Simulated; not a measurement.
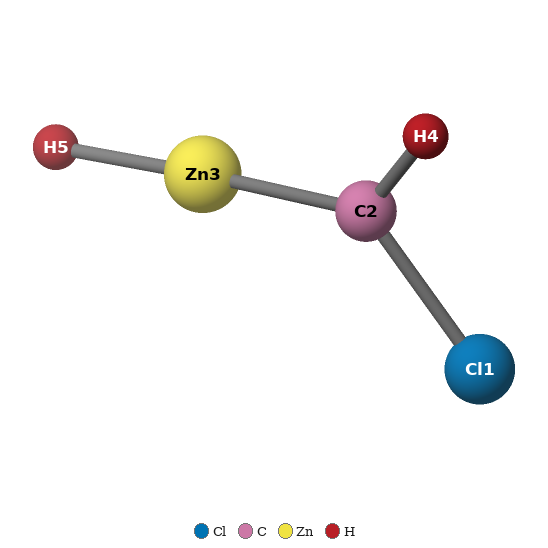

Atoms carry their numbers in the input. State: charge −1, singlet. The computed structure is the end point of a PBE0-D4/def2-TZVPD optimisation. No frequency run is at hand to confirm it as a minimum.

What are the angles Cl1–C2–Zn3, Cl1–C2–H4, Zn3–C2–H4, C2–Zn3–H5?

```json
{"angle": "Cl1–C2–Zn3", "degrees": "122.5"}
{"angle": "Cl1–C2–H4", "degrees": "107.3"}
{"angle": "Zn3–C2–H4", "degrees": "128.5"}
{"angle": "C2–Zn3–H5", "degrees": "174.6"}
```

Cost: a run of the PBE0-D4/def2-TZVPD relaxation behind this (5 atoms in its input) needed 74 s of wall time on 2 threads of Arm Neoverse V1. The host was shared, so the time is rough. The program was a development build.
